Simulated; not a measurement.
# Stretching the linear V chain

Does stretching change the magnetism or the channel count of the linear V chain?

Main program and level: unnamed code; DFT PBE, plane waves, PAW; relaxation of a chain's period, in the first sound run; inputs show where later runs differ.

## Step 1: The structure

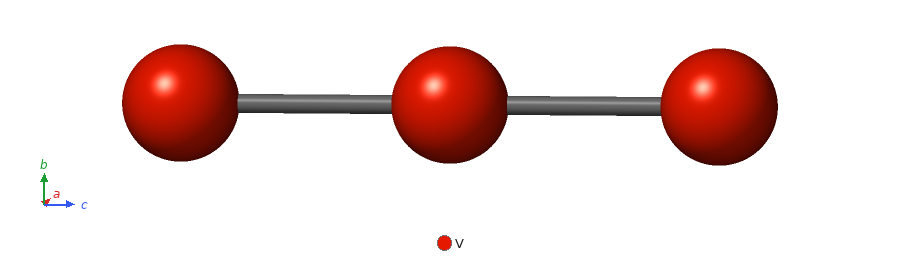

The cell as given, from the side, with the c axis across the page (vanadium red). 1×1×2 cells are drawn. Some periodic images of atoms are drawn too.

The cell holds 1 atom: 1 V. Cell: a = 7.500 Å, b = 7.500 Å, c = 2.846 Å, α = 90.0°, β = 90.0°, γ = 90.0°. Vacuum lies along a and b. The structure's axis is c.

## Step 2: Relaxation of atoms and period

Band widths follow the bond lengths, so the chain is relaxed first. The atoms and the third cell vector are free; the box across stays fixed as vacuum. Moments are seeded so that a magnetic state can form if it lies lower. A Fermi-Dirac smearing is set since the result may be a metal. The pressure printed is a third of the stress's trace over the whole box, vacuum included; only the stress along the axis is relaxed.

The input, input.yaml:

```yaml
crystal:
  lattice:
    - [7.5, 0.0, 0.0]
    - [0.0, 7.5, 0.0]
    - [0.0, 0.0, 2.8458]
  atoms:
    - { symbol: V, position: [0.5, 0.5, 0.0], spin: 3.0 }
magnetization:
  spin_polarized: true
kpoints:
  mp_grid: { grid: [1, 1, 29] }
scf:
  occupations: { method: fermi_dirac, width: 0.05 }
hamiltonian:
  xc: pbe
relax:
  cell: { fix: [a, b, alpha, beta, gamma] }
  max_steps: 60
```

Command:

```bash
$ dft run input.yaml --threads 4 --pin off --max-ram 8192MiB --backend cpu --events-out ev --progress --plain --runs-dir out
```

Numbers of over 12 decimals in the logs are rounded to 6 here.

The program printed:

```text
Engine: dft, aarch64-unknown-linux-gnu
Pseudopotentials: kind: paw
Pseudopotential: V, paw, valence charge 13, recommended cutoff 420 eV (normal), V.paw
Functional definition: PBE
  parameter kappa = 0.804
  parameter beta = 0.066725
  exchange = pbe_x(kappa = kappa, mu = beta*pi^2/3)
  correlation = pbe_c(beta = beta)
Crystal: 1 atoms, lattice volume = 160.076 Å³
Basis set: ecut = 420 eV, 3145 PW (Γ), exchange–correlation on 108×108×40 points (8 copies of the dense FFT grid, shifted against one another)
Bands: 12, of which v1, the nominal top of the filled ones, is band 7 counted from 1 (6 counted from 0)
Symmetry: 16 space group operations
Space group: P4/mmm (ITA 123), of the structure as read, at distance tolerance 5.4e-5 Å
Magnetic group: BNS 123.339 (UNI 999), of the structure as read, at distance tolerance 5.4e-5 Å
k-points: 15 of 29
Non-local potential: V, projectors of the file, l = 0: 3, l = 1: 2, l = 2: 3, l = 3: 1
PAW form: soft (Blöchl's): semilocal exchange-correlation on the pseudo side does not see the compensation charge
PAW one-centre angular grid: V, 590 points (default); XC on 64 Gauss nodes
Initial density: superposition of atomic densities (neutral atoms: chi_scale 0, normalization atom)
Starting moments: Σ|m| = 3 μB on 1 of 1 site
Initial wavefunctions: pseudopotential atomic-orbital guess
Functional: x = pbe(κ = 0.804, μ = 0.219515), c = pbe(β = 0.066725)
SCF iter   1: F=—  HF=-2907.732286 eV  |F-HF|=—  |Δ(HF+E_count)|=         —  Δρ=2.09e-2 (↑2.09e-2 ↓6.50e-3)  dr2=1.34e0  dr2_m=1.62e-1  M=3.734 μB ∫|m|=3.734 μB  β_m=0.30  ethr=3.10e-3  ⟨swp⟩=5.4  Hψ=1961  notcnv=0
Mixer restart at iter 1: flushing history
preconditioner: auto → LDOS  [metal: Δε(μ)=0.011 eV  Ē_g=2.988 eV  σ=0.050 eV  W_gap=0.05  n_scr=12 (ndim 8)  ℏωp=6.6 eV  f_vac=0.593  D(μ)=6.11/eV (n_scr^D=46)]
spin=Collinear: LDOS preconditioning applied to the charge; magnetization (m = ρ↑ − ρ↓) channel mixes plain (no charge-response kernel on spin).
SCF iter   2: F=—  HF=-2907.924478 eV  |F-HF|=—  |Δ(HF+E_count)|=   1.92e-1  Δρ=1.30e-2 (↑1.30e-2 ↓4.54e-3)  dr2=6.26e-1  dr2_m=6.18e-2  M=3.796 μB ∫|m|=3.796 μB  β_m=0.57  ethr=3.10e-3  ⟨swp⟩=2.1  Hψ=783  notcnv=0  defer=19
SCF iter   3: F=—  HF=-2908.293969 eV  |F-HF|=—  |Δ(HF+E_count)|=   3.69e-1  Δρ=2.94e-3 (↑2.94e-3 ↓1.75e-3)  dr2=2.31e-2  dr2_m=3.87e-3  M=3.943 μB ∫|m|=3.943 μB  β_m=0.78  ethr=3.10e-3  ⟨swp⟩=2.5  Hψ=605  notcnv=0  defer=18
SCF iter   4: F=—  HF=-2908.351843 eV  |F-HF|=—  |Δ(HF+E_count)|=         —  Δρ=7.65e-4 (↑7.65e-4 ↓3.33e-4)  dr2=7.61e-4  dr2_m=2.97e-4  M=3.999 μB ∫|m|=3.999 μB  β_m=0.78  ethr=1.78e-4  ⟨swp⟩=2.9  Hψ=751  notcnv=0  defer=18
Mixer restart at iter 4: flushing history
SCF iter   5: F=—  HF=-2908.353468 eV  |F-HF|=—  |Δ(HF+E_count)|=   1.62e-3  Δρ=4.58e-4 (↑4.58e-4 ↓1.89e-4)  dr2=4.05e-4  dr2_m=9.14e-5  M=4.010 μB ∫|m|=4.010 μB  β_m=0.89  ethr=5.86e-6  ⟨swp⟩=2.3  Hψ=647  notcnv=0  defer=22
SCF iter   6: F=—  HF=-2908.354015 eV  |F-HF|=—  |Δ(HF+E_count)|=   5.47e-4  Δρ=3.01e-4 (↑3.01e-4 ↓1.04e-4)  dr2=6.86e-5  dr2_m=4.58e-5  M=4.011 μB ∫|m|=4.011 μB  β_m=0.95  ethr=3.11e-6  ⟨swp⟩=2.4  Hψ=516  notcnv=0  defer=22
SCF iter   7: F=—  HF=-2908.354209 eV  |F-HF|=—  |Δ(HF+E_count)|=   1.93e-4  Δρ=2.98e-4 (↑2.98e-4 ↓2.08e-5)  dr2=2.86e-5  dr2_m=3.43e-5  M=4.016 μB ∫|m|=4.016 μB  β_m=0.97  ethr=5.28e-7  ⟨swp⟩=2.5  Hψ=576  notcnv=0  defer=22
SCF iter   8: F=—  HF=-2908.354286 eV  |F-HF|=—  |Δ(HF+E_count)|=   7.69e-5  Δρ=3.58e-4 (↑3.58e-4 ↓1.01e-5)  dr2=4.09e-5  dr2_m=4.91e-5  M=4.016 μB ∫|m|=4.016 μB  β_m=0.52  ethr=2.20e-7  ⟨swp⟩=2.4  Hψ=511  notcnv=0  defer=22
SCF iter   9: F=-2908.354532 eV  HF=-2908.354449 eV  |F-HF|=8.32e-5  |Δ(HF+E_count)|=   1.63e-4  Δρ=4.50e-4 (↑4.50e-4 ↓1.17e-5)  dr2=6.45e-5  dr2_m=7.75e-5  M=4.016 μB ∫|m|=4.016 μB  β_m=0.34  ethr=2.20e-7  ⟨swp⟩=2.0  Hψ=535  notcnv=0  defer=22
SCF iter  10: F=-2908.354763 eV  HF=-2908.354649 eV  |F-HF|=1.14e-4  |Δ(HF+E_count)|=   2.00e-4  Δρ=5.32e-4 (↑5.32e-4 ↓1.38e-5)  dr2=9.04e-5  dr2_m=1.09e-4  M=4.015 μB ∫|m|=4.015 μB  β_m=0.46  ethr=2.20e-7  ⟨swp⟩=2.0  Hψ=528  notcnv=0  defer=22
SCF iter  11: F=-2908.355256 eV  HF=-2908.355098 eV  |F-HF|=1.58e-4  |Δ(HF+E_count)|=   4.49e-4  Δρ=6.04e-4 (↑6.04e-4 ↓1.87e-5)  dr2=1.18e-4  dr2_m=1.41e-4  M=4.015 μB ∫|m|=4.015 μB  β_m=0.53  ethr=2.20e-7  ⟨swp⟩=2.0  Hψ=566  notcnv=0  defer=22
SCF iter  12: F=-2908.356110 eV  HF=-2908.355995 eV  |F-HF|=1.15e-4  |Δ(HF+E_count)|=   8.97e-4  Δρ=4.99e-4 (↑4.99e-4 ↓3.15e-5)  dr2=9.90e-5  dr2_m=9.97e-5  M=4.012 μB ∫|m|=4.013 μB  β_m=0.92  ethr=2.20e-7  ⟨swp⟩=2.2  Hψ=586  notcnv=0  defer=22
SCF iter  13: F=-2908.356007 eV  HF=-2908.355388 eV  |F-HF|=6.20e-4  |Δ(HF+E_count)|=   6.08e-4  Δρ=1.23e-3 (↑1.23e-3 ↓6.79e-5)  dr2=7.52e-4  dr2_m=5.31e-4  M=4.006 μB ∫|m|=4.006 μB  β_m=0.76  ethr=2.20e-7  ⟨swp⟩=3.2  Hψ=781  notcnv=0  defer=24  recentre
SCF iter  14: F=-2908.356303 eV  HF=-2908.356160 eV  |F-HF|=1.43e-4  |Δ(HF+E_count)|=   7.72e-4  Δρ=5.85e-4 (↑5.85e-4 ↓5.36e-5)  dr2=2.59e-4  dr2_m=1.18e-4  M=4.008 μB ∫|m|=4.008 μB  β_m=0.68  ethr=2.20e-7  ⟨swp⟩=2.0  Hψ=655  notcnv=0  defer=24
SCF iter  15: F=-2908.356352 eV  HF=-2908.356263 eV  |F-HF|=8.84e-5  |Δ(HF+E_count)|=   1.03e-4  Δρ=4.35e-4 (↑4.35e-4 ↓4.75e-5)  dr2=1.53e-4  dr2_m=6.58e-5  M=4.009 μB ∫|m|=4.009 μB  β_m=0.24  ethr=2.20e-7  ⟨swp⟩=2.5  Hψ=523  notcnv=0  defer=24
SCF iter  16: F=-2908.356136 eV  HF=-2908.356023 eV  |F-HF|=1.13e-4  |Δ(HF+E_count)|=   2.40e-4  Δρ=5.07e-4 (↑5.07e-4 ↓2.11e-5)  dr2=9.20e-5  dr2_m=9.77e-5  M=4.011 μB ∫|m|=4.011 μB  β_m=0.62  ethr=2.20e-7  ⟨swp⟩=2.4  Hψ=645  notcnv=0  defer=22  recentre
SCF iter  17: F=-2908.356412 eV  HF=-2908.356410 eV  |F-HF|=1.85e-6  |Δ(HF+E_count)|=   3.87e-4  Δρ=4.36e-5 (↑4.36e-5 ↓1.11e-5)  dr2=1.05e-6  dr2_m=9.23e-7  M=4.009 μB ∫|m|=4.009 μB  β_m=0.81  ethr=2.20e-7  ⟨swp⟩=2.0  Hψ=571  notcnv=0  defer=22
SCF iter  18: F=-2908.356410 eV  HF=-2908.356407 eV  |F-HF|=2.30e-6  |Δ(HF+E_count)|=   2.68e-6  Δρ=7.49e-5 (↑7.49e-5 ↓3.22e-6)  dr2=1.84e-6  dr2_m=2.05e-6  M=4.008 μB ∫|m|=4.008 μB  β_m=0.81  ethr=8.05e-9  ⟨swp⟩=2.3  Hψ=600  notcnv=0  defer=22
SCF iter  19: F=-2908.356412 eV  HF=-2908.356412 eV  |F-HF|=3.16e-7  |Δ(HF+E_count)|=   4.78e-6  Δρ=2.76e-5 (↑2.76e-5 ↓9.19e-7)  dr2=2.72e-7  dr2_m=2.79e-7  M=4.009 μB ∫|m|=4.009 μB  β_m=0.87  ethr=8.05e-9  ⟨swp⟩=2.0  Hψ=567  notcnv=0  defer=22
[...]
SCF iter   2: F=—  HF=-2908.426076 eV  |F-HF|=—  |Δ(HF+E_count)|=   8.59e-4  Δρ=1.25e-3 (↑1.25e-3 ↓8.61e-4)  dr2=3.36e-3  dr2_m=1.10e-3  M=3.999 μB ∫|m|=3.999 μB  β_m=0.65  ethr=4.92e-5  ⟨swp⟩=1.5  Hψ=429  notcnv=0
SCF iter   3: F=—  HF=-2908.427848 eV  |F-HF|=—  |Δ(HF+E_count)|=   1.77e-3  Δρ=4.59e-4 (↑4.59e-4 ↓2.30e-4)  dr2=1.27e-4  dr2_m=1.13e-4  M=4.036 μB ∫|m|=4.036 μB  β_m=0.81  ethr=2.59e-5  ⟨swp⟩=2.0  Hψ=561  notcnv=0
SCF iter   4: F=—  HF=-2908.428230 eV  |F-HF|=—  |Δ(HF+E_count)|=   3.82e-4  Δρ=2.45e-4 (↑2.45e-4 ↓9.75e-5)  dr2=2.68e-5  dr2_m=2.98e-5  M=4.043 μB ∫|m|=4.043 μB  β_m=0.90  ethr=9.80e-7  ⟨swp⟩=2.7  Hψ=599  notcnv=0
SCF iter   5: F=—  HF=-2908.428415 eV  |F-HF|=—  |Δ(HF+E_count)|=   1.85e-4  Δρ=1.58e-4 (↑1.58e-4 ↓2.99e-5)  dr2=1.05e-5  dr2_m=8.50e-6  M=4.055 μB ∫|m|=4.055 μB  β_m=0.95  ethr=2.06e-7  ⟨swp⟩=2.3  Hψ=672  notcnv=0
SCF iter   6: F=—  HF=-2908.428449 eV  |F-HF|=—  |Δ(HF+E_count)|=   3.41e-5  Δρ=1.12e-4 (↑1.12e-4 ↓2.27e-5)  dr2=6.31e-6  dr2_m=4.86e-6  M=4.056 μB ∫|m|=4.056 μB  β_m=0.86  ethr=8.11e-8  ⟨swp⟩=2.0  Hψ=569  notcnv=0
SCF iter   7: F=—  HF=-2908.428478 eV  |F-HF|=—  |Δ(HF+E_count)|=   2.94e-5  Δρ=5.02e-5 (↑5.02e-5 ↓2.62e-5)  dr2=2.62e-6  dr2_m=1.33e-6  M=4.057 μB ∫|m|=4.057 μB  β_m=0.99  ethr=4.86e-8  ⟨swp⟩=2.0  Hψ=566  notcnv=0
SCF iter   8: F=—  HF=-2908.428488 eV  |F-HF|=—  |Δ(HF+E_count)|=   9.60e-6  Δρ=1.51e-5 (↑1.51e-5 ↓7.77e-6)  dr2=8.79e-8  dr2_m=1.19e-7  M=4.056 μB ∫|m|=4.056 μB  β_m=0.99  ethr=2.01e-8  ⟨swp⟩=2.0  Hψ=570  notcnv=0
SCF iter   9: F=—  HF=-2908.428489 eV  |F-HF|=—  |Δ(HF+E_count)|=   7.87e-7  Δρ=3.71e-6 (↑2.76e-6 ↓3.71e-6)  dr2=2.36e-8  dr2_m=9.99e-9  M=4.056 μB ∫|m|=4.056 μB  β_m=1.00  ethr=6.76e-10  ⟨swp⟩=2.5  Hψ=618  notcnv=0
SCF iter  10: F=-2908.428489 eV  HF=-2908.428489 eV  |F-HF|=1.34e-9  |Δ(HF+E_count)|=   5.21e-8  Δρ=1.66e-6 (↑1.66e-6 ↓5.35e-7)  dr2=2.60e-9  dr2_m=1.13e-9  M=4.056 μB ∫|m|=4.056 μB  ethr=1.82e-10  ⟨swp⟩=1.6  Hψ=1165  notcnv=0
SCF 3 converged in 10 iterations: F = -2908.428489 eV  dr2 = 2.60e-9
relax step   3: F+E_penalty+E_count = -2908.42848868 eV  Δ(F+E_penalty+E_count) = -3.172e-2 eV  max|allowed force component| = 0.000e0 eV/Å  Δτ_max = 0.0000 Å  P = -0.149 GPa  Ω = 147.764 Å³  energy of the carried Pulay correction = +4.227e-4 eV  fix = [a, b, alpha, beta, gamma]  reactions: a -0.214, b -0.214 GPa  (10 SCF iters, dr2 threshold 1.00e-7 eV, accepted)
Basis set: ecut = 420 eV, 2913 PW (Γ), exchange–correlation on 108×108×36 points (8 copies of the dense FFT grid, shifted against one another)
Initial wavefunctions: pseudopotential atomic-orbital guess (no wavefunctions were taken with the density)
iter 1 solved again at ethr=1.76e-7 eV; its pass at ethr=3.10e-3 eV (dr2=2.29e-5 eV) is discarded
SCF iter   1: F=—  HF=-2908.427985 eV  |F-HF|=—  |Δ(HF+E_count)|=         —  Δρ=3.97e-5 (↑3.78e-5 ↓3.97e-5)  dr2=1.71e-6  dr2_m=3.96e-7  M=4.055 μB ∫|m|=4.055 μB  β_m=0.65  ethr=1.76e-7  ⟨swp⟩=3.0  Hψ=2983  notcnv=0
preconditioner: auto → LDOS  [metal: Δε(μ)=0.016 eV  Ē_g=3.661 eV  σ=0.050 eV  W_gap=0.08  n_scr=8 (ndim 8)  ℏωp=6.8 eV  f_vac=0.633  D(μ)=3.90/eV (n_scr^D=20)]
spin=Collinear: LDOS preconditioning applied to the charge; magnetization (m = ρ↑ − ρ↓) channel mixes plain (no charge-response kernel on spin).
SCF iter   2: F=—  HF=-2908.427987 eV  |F-HF|=—  |Δ(HF+E_count)|=   1.68e-6  Δρ=1.90e-5 (↑1.90e-5 ↓1.39e-5)  dr2=9.29e-7  dr2_m=5.80e-8  M=4.055 μB ∫|m|=4.055 μB  β_m=0.59  ethr=1.31e-8  ⟨swp⟩=2.3  Hψ=545  notcnv=0
SCF iter   3: F=—  HF=-2908.427987 eV  |F-HF|=—  |Δ(HF+E_count)|=   6.06e-9  Δρ=6.37e-6 (↑5.12e-6 ↓6.37e-6)  dr2=4.54e-8  dr2_m=3.30e-8  M=4.055 μB ∫|m|=4.055 μB  β_m=0.60  ethr=7.15e-9  ⟨swp⟩=1.6  Hψ=418  notcnv=0
SCF iter   4: F=—  HF=-2908.427987 eV  |F-HF|=—  |Δ(HF+E_count)|=   5.75e-8  Δρ=3.31e-6 (↑1.82e-6 ↓3.31e-6)  dr2=1.91e-8  dr2_m=5.54e-9  M=4.055 μB ∫|m|=4.055 μB  β_m=0.79  ethr=3.49e-10  ⟨swp⟩=2.1  Hψ=467  notcnv=0
SCF iter   5: F=—  HF=-2908.427987 eV  |F-HF|=—  |Δ(HF+E_count)|=   2.10e-8  Δρ=3.59e-7 (↑3.59e-7 ↓2.79e-7)  dr2=1.39e-10  dr2_m=9.64e-11  M=4.055 μB ∫|m|=4.055 μB  β_m=0.89  ethr=1.47e-10  ⟨swp⟩=1.8  Hψ=441  notcnv=0
SCF iter   6: F=—  HF=-2908.427987 eV  |F-HF|=—  |Δ(HF+E_count)|=   1.32e-9  Δρ=1.87e-7 (↑1.87e-7 ↓1.81e-7)  dr2=1.75e-11  dr2_m=3.95e-11  M=4.055 μB ∫|m|=4.055 μB  β_m=0.95  ethr=1.07e-12  ⟨swp⟩=2.2  Hψ=564  notcnv=0
SCF iter   7: F=—  HF=-2908.427987 eV  |F-HF|=—  |Δ(HF+E_count)|=  3.86e-10  Δρ=6.06e-8 (↑6.06e-8 ↓5.49e-8)  dr2=9.62e-12  dr2_m=2.39e-12  M=4.055 μB ∫|m|=4.055 μB  β_m=0.87  ethr=1.00e-12  ⟨swp⟩=2.4  Hψ=516  notcnv=0
SCF iter   8: F=-2908.427987 eV  HF=-2908.427987 eV  |F-HF|=9.09e-13  |Δ(HF+E_count)|=  1.00e-11  Δρ=3.94e-8 (↑3.94e-8 ↓9.14e-9)  dr2=1.31e-12  dr2_m=5.90e-13  M=4.055 μB ∫|m|=4.055 μB  ethr=1.00e-12  ⟨swp⟩=3.5  Hψ=1308  notcnv=0
SCF 4 converged in 8 iterations: F = -2908.427987 eV  dr2 = 1.31e-12
relax step   4: F+E_penalty+E_count = -2908.42798711 eV  Δ(F+E_penalty+E_count) = +5.016e-4 eV  max|allowed force component| = 0.000e0 eV/Å  Δτ_max = 0.0000 Å  P = -0.147 GPa  Ω = 147.764 Å³  fix = [a, b, alpha, beta, gamma]  reactions: a -0.213, b -0.213 GPa  stress off target by 1.70e-2 GPa on what of the cell is left free  SCF on the basis re-selected at this cell (its energy is not comparable with the rows above)  (8 SCF iters)
basis re-selected at this cell: Δ(F+E_penalty+E_count) = +5.016e-4 eV, ΔP = +0.001 GPa vs the last step (what re-selecting the basis moved, of the pressure what is left beyond the Pulay correction that the steps carried, after the strain that the cell walked since its last selection, with what the two solves' SCF thresholds leave and, on support functions, any second-order correction that the steps lacked; it is no measure of the basis error at this ecutwfc). The dense FFT grid was sized anew with the basis: this SCF ran on 54×54×18 points, the steps before it on 54×54×20, so part of this shift can come from that change (see relax.cell in the input reference). [rest of the remark cut]
SCF converged after 8 iterations
Magnetization: 4.0555 μB (8.5277 up, 4.4723 down)
Absolute magnetization: 4.0555 μB (∫|ρ↑−ρ↓|, with the PAW one-centre terms)
Spin contamination: 0.0014 ħ² per cell (⟨S²⟩ above its minimum at these occupations)
Per-site moments (μB) at R_I (Å): [(2.959640, 1.083600)]
Free energy (F): -2908.427987 eV
Harris-Foulkes:  -2908.427987 eV  (|F-HF|=9.09e-13)
Internal energy: -2908.397512 eV  (E = F + TS)
E sigma→0 (E₀):  -2908.412750 eV
Entropy (-TS):   -0.030475 eV (-30.475 meV/atom)
Fermi energy:    -1.616702 eV
--- Per-component energies (eV) ---
  E_band       = -376.087953
  E_kinetic    = 331.556035
  E_local      = -2914.551316  (includes V_loc(G=0)·N_el)
  E_nonlocal   = -35.700664
  E_hartree    = 1303.696142
  E_xc         = -125.423930
  E_vxc        = -158.558262  (∫ρ·V_xc dr)
  E_paw        = -1118.383276  (= ΣΔE_a)
  E_vpaw       = -206.226239  (= ΣTr[D̂ρ^β])
  E_aug_tail   = 0.000271  (compensation charges beyond the density's cutoff)
  E_ewald      = -349.590775
  E_smearing   = -0.030475  (= −TS)
  E_closure    = 0.000000  (closes the sum)
  Σ components = -2908.427987   (vs F -2908.427987, Δ=0.00e0)
--- Forces (eV/Å), atoms counted from 1 ---
  atom   1  V      0.00000000     0.00000000     0.00000000
  max |Σ_I F_I| component: 2.02e-28 eV/Å
--- Stress (GPa, compression-positive) ---
       -0.212637       0.000000       0.000000
        0.000000      -0.212637       0.000000
        0.000000       0.000000      -0.017020
  P = ⅓ Tr σ = -0.1474 GPa (-1.474 kbar)
--- Relaxed structure (3 steps of the walk, 3 accepted, 1 SCFs on fresh bases) ---
  F+E_penalty+E_count = -2908.42798711 eV   max|allowed force component| = 0.000e0 eV/Å   (the final SCF, on the basis selected at the relaxed cell)
  cell:  # Å, volume = 147.7636 Å³
    - [7.5, 0.0, 0.0]
    - [0.0, 7.5, 0.0]
    - [0.0, 0.0, 2.626909]
  atoms:
    - { symbol: V, position: [0.5, 0.5, 0.0] }
```

It took 6.7 s on 4 threads of Arm Neoverse V1, shared host; peak memory 0.42 GiB.

Relaxation path:

```csv
step,energy less that of the first step (eV),largest force component (eV/Å),pressure (GPa),volume (Å³)
1,0.0000,0.0000,-0.70,160.08
2,-0.0404,0.0000,-0.54,155.57
3,-0.0721,0.0000,-0.15,147.76
4*,-0.0716,0.0000,-0.15,147.76
```

Relaxation steps marked * repeat the geometry before them on a plane-wave basis chosen anew for their cell, so energy and pressure can jump there.

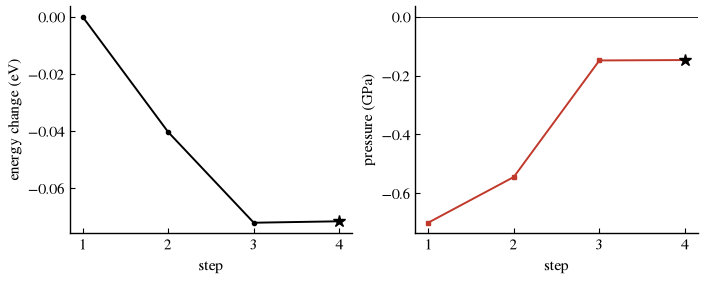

Energy and pressure along the relaxation. Stars mark steps on a basis chosen anew.

```csv
cell as run,before,after,change
c (Å),2.846,2.627,-7.7 %
```

The relaxed structure:

```cif
data_structure
_symmetry_space_group_name_H-M 'P 1'
_symmetry_Int_Tables_number 1
_cell_length_a 7.5000
_cell_length_b 7.5000
_cell_length_c 2.6269
_cell_angle_alpha 90.000
_cell_angle_beta 90.000
_cell_angle_gamma 90.000
_cell_volume 147.76
loop_
_atom_site_label
_atom_site_type_symbol
_atom_site_fract_x
_atom_site_fract_y
_atom_site_fract_z
_atom_site_occupancy
V1 V 0.50000 0.50000 0.00000 1
```

This step gave:

```
energy at zero smearing    : -2908.4127 eV
total moment               : 4.055 μB
absolute moment            : 4.055 μB
cell length along the wire : 2.627 Å
```

Site moment by atom:

```csv
atom,site moment (μB)
V1,2.96
```

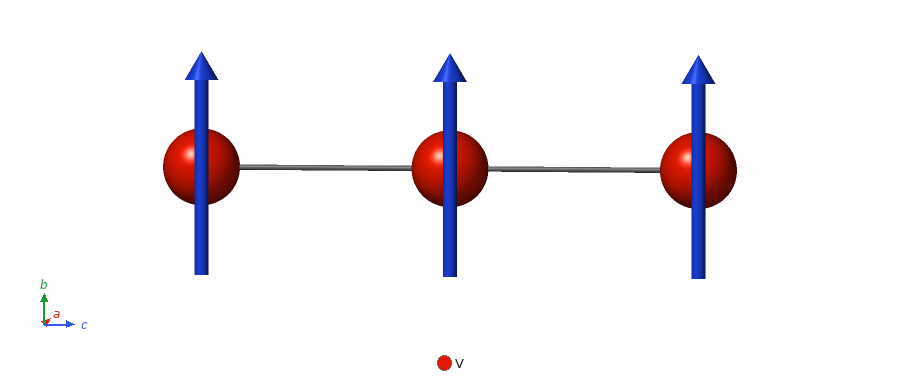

Site moment as arrows, the longest 2.96 μB. Up and down stand for the sign. Arrows give size and sign along the axis of quantisation, drawn up and down the page. 1×1×2 cells are drawn. Some periodic images of atoms are drawn too.

The cell's length comes to 2.627 Å with an absolute moment of 4.06 μB a cell.

(Continued in part 2 of 3.)

[Logs are printed without paths, hosts, clocks, repeated set-up lines and the standing remarks that a program may print on its own settings, such as how far it seeks lower states.]

[Hosts, paths, dates, database ids (printed as entryN), source tags and the programs' standing remarks are cut or masked in the printed files.]
